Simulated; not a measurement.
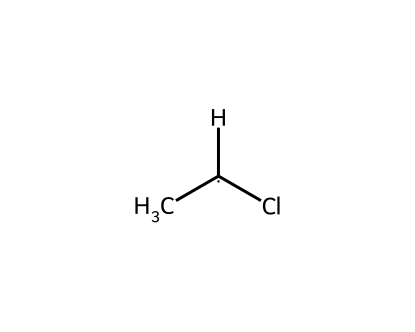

The drawing above gives the connectivity. State: neutral, doublet. The computed structure is the end point of a PBE0-D4/def2-TZVP optimisation. No frequency run is at hand to confirm it as a minimum.

What does the molecule look like in three dimensions?

It has 7 atoms: 2 carbon, 4 hydrogen and 1 chlorine (C2H4Cl). As SMILES it reads `C[CH]Cl`. It has no ring. Among its groups: C–Cl bond. It is an open-shell species. Coordination: 1 C tetrahedral; 1 C trigonal planar.

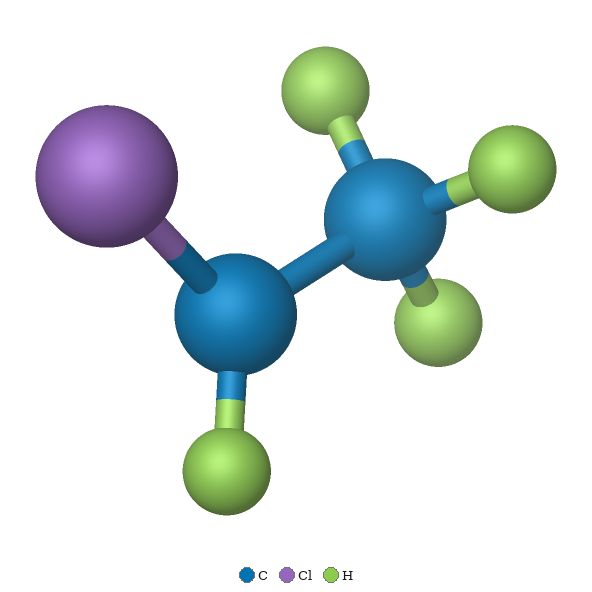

Run time: the PBE0-D4/def2-TZVP relaxation behind this (7 atoms in its input) took 21 s of wall time on 2 threads of Arm Neoverse V1. The host was shared, so the time is rough. The program was a development build.
